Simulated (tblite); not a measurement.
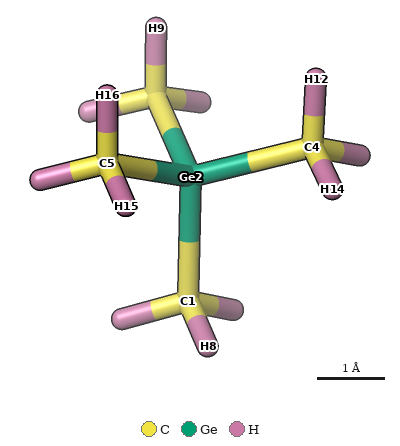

Fig. 1: The input geometry (stick view, seen at a tilt; atoms are numbered from 1 in the order of the input). Sticks mark near contacts. Bond lengths as drawn: C–Ge 1.99 Å and C–H 1.09 Å.

# C₄H₁₂Ge: frequency calculation

System: C₄H₁₂Ge.
Method: GFN2-xTB, R-SCC (tblite 0.8.0).

The geometry was optimised with GFN2-xTB.

Input (calc.py):
```python
import json
import numpy as np
from tblite.interface import Calculator
from tblite.interface import symbols_to_numbers
from ase.data import atomic_masses

symbols = list(map(str, np.loadtxt("geom.xyz", skiprows=2, usecols=0, dtype=str, ndmin=1)))
numbers = np.array(symbols_to_numbers(symbols))
positions = np.loadtxt("geom.xyz", skiprows=2, usecols=(1, 2, 3), ndmin=2) / 0.52917721

xtb = Calculator("GFN2-xTB", numbers, positions, charge=0, uhf=0)
xtb.set("verbosity", 0)
xtb.set("accuracy", 0.01)
result = xtb.singlepoint()
h = 0.005  # bohr
n = positions.size
H, D = np.zeros((n, n)), np.zeros((n, 3))
for a in range(n):
    g, d = [], []
    for sign in (1, -1):
        x = positions.ravel().copy()
        x[a] += sign * h
        xtb.update(x.reshape(-1, 3))
        y = xtb.singlepoint()
        g.append(y.get('gradient').ravel())
        d.append(y.get('dipole'))
    H[a], D[a] = (g[0] - g[1]) / (2 * h), (d[0] - d[1]) / (2 * h)
mass = np.repeat(atomic_masses[numbers], 3)
H = (H + H.T) / 2 / np.sqrt(np.outer(mass, mass))
# project out translations and rotations
com = positions - atomic_masses[numbers] @ positions / atomic_masses[numbers].sum()
T = [np.tile(v, len(numbers)) for v in np.eye(3)] + [np.cross(com, v).ravel() for v in np.eye(3)]
U, sv, _ = np.linalg.svd((np.array(T) * np.sqrt(mass)).T)
Q = U[:, (sv > 1e-3 * sv.max()).sum():]
w, V = np.linalg.eigh(Q.T @ H @ Q)
freq = np.sign(w) * np.sqrt(np.abs(w)) * 5140.487
inten = (((Q @ V).T / np.sqrt(mass)) @ D) ** 2
inten = inten.sum(axis=1) * 974.88
print(f"E = {result.get('energy'):.8f} Eh, max gradient {np.abs(result.get('gradient')).max():.2e} Eh/bohr")
print("mode   frequency/cm^-1   IR/(km/mol)")
for i, (v, s) in enumerate(zip(freq, inten), 1):
    print(f"{i:4d} {v:14.2f} {s:14.3f}")
zpe = freq[freq > 0].sum() / 2 / 219474.63
print(f"imaginary modes: {(freq < -10).sum()}, zero-point energy {zpe:.6f} Eh = {zpe * 627.5095:.4f} kcal/mol")
out = {k: np.asarray(result.get(k)).tolist() for k in ("energy", "gradient", "charges", "dipole", "orbital-energies", "orbital-occupations")}
out.update(symbols=symbols, positions=(positions * 0.529177210903).tolist(), frequencies=freq.tolist(), intensities=inten.tolist(), zpe=zpe)
json.dump(out, open("results.json", "w"))
```

File geom.xyz:
```
17

C     -0.369831     0.728518    -1.811347
Ge     0.000535    -0.000332    -0.000112
C      1.927511     0.232304     0.426398
C     -0.461630    -1.932642     0.042524
C     -1.095669     0.971589     1.342362
H     -0.132149     1.787212    -1.857755
H      0.224314     0.216590    -2.562635
H     -1.417570     0.606781    -2.069992
H      2.153718    -0.155043     1.415503
H      2.203374     1.282530     0.404763
H      2.549006    -0.294181    -0.291955
H     -0.245295    -2.360463     1.016991
H      0.107408    -2.483003    -0.700971
H     -1.517553    -2.081246    -0.163595
H     -2.155132     0.849932     1.136888
H     -0.901374     0.597655     2.343319
H     -0.869652     2.033769     1.329616
```

Machine: 1 thread of Intel Xeon @ 2.50GHz (Skylake/Cascade Lake), 189 GiB of memory available, shared host.

Launch command:
```bash
python calc.py
```

Log:
```
E = -16.58288276 Eh, max gradient 2.86e-05 Eh/bohr
mode   frequency/cm^-1   IR/(km/mol)
   1          91.32          0.000
   2         110.85          0.000
   3         111.41          0.000
   4         111.80          0.000
   5         151.95          0.000
   6         152.11          0.000
   7         165.87          3.223
   8         165.97          3.226
   9         166.01          3.229
  10         518.63          0.000
  11         581.95         60.181
  12         582.00         60.293
  13         582.16         60.238
  14         709.01          0.000
  15         709.05          0.001
  16         709.10          0.000
  17         801.60          0.055
  18         801.64          0.021
  19         805.21        186.468
  20         805.26        186.458
  21         805.33        186.330
  22        1325.22          3.463
  23        1325.27          3.440
  24        1325.30          3.447
  25        1331.47          0.000
  26        1466.18          0.000
  27        1466.18          0.000
  28        1466.21          0.000
  29        1469.83          0.000
  30        1469.87          0.000
  31        1476.32          0.579
  32        1476.35          0.579
  33        1476.37          0.584
  34        3019.95          0.032
  35        3020.05          0.004
  36        3020.15          0.017
  37        3023.06          0.015
  38        3024.47          9.120
  39        3024.60          8.666
  40        3024.71          7.707
  41        3025.59          0.077
  42        3025.77          0.144
  43        3029.20        115.403
  44        3029.22        114.444
  45        3029.30        113.694
imaginary modes: 0, zero-point energy 0.143545 Eh = 90.0757 kcal/mol
```

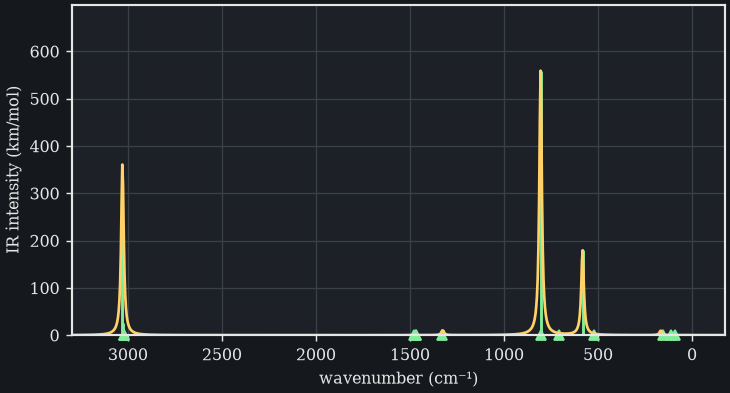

Fig. 2: Harmonic infrared spectrum, unscaled: sticks (degenerate modes added up, dark ones marked on the axis) with a Lorentzian envelope of 16 cm⁻¹ full width, scaled to the tallest stick. 45 modes from 91 to 3029 cm⁻¹, none imaginary. The strongest line is at 805 cm⁻¹ (559 km/mol).

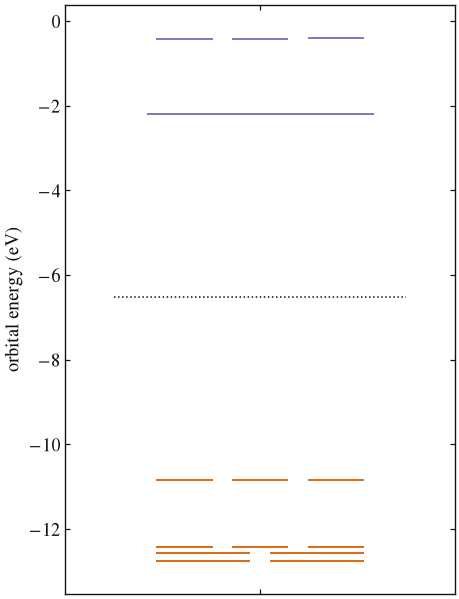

Fig. 3: Orbital energies near the frontier; the dotted line parts filled from empty levels, and levels within 0.02 eV of each other stand side by side. Highest filled −10.84 eV, lowest empty −2.20 eV, 8.64 eV apart.

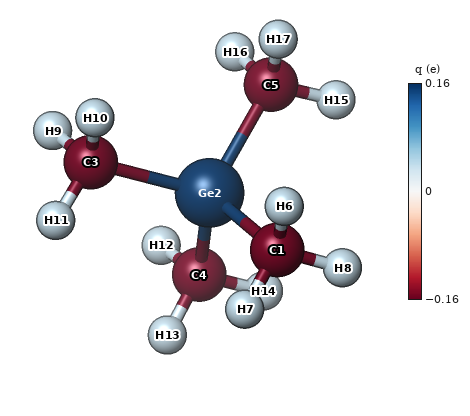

Fig. 4: Mulliken charges, as the colour of each atom (ball-and-stick view, seen at a tilt; atoms are numbered from 1 in the order of the input). By element: C −0.15, Ge +0.16 and H +0.04 e.

Summary:

```csv
quantity,value
outcome,converged
total energy,−16.582883 hartree
basis functions,37
largest force,0.002 eV/Å
HOMO,−10.84 eV
LUMO,−2.20 eV
zero-point energy,0.143545 hartree
dipole moment,0.00 D
"wavenumbers, lowest and highest",91 and 3029 cm⁻¹
wall time,1.6 s
peak memory,0.067 GiB
```
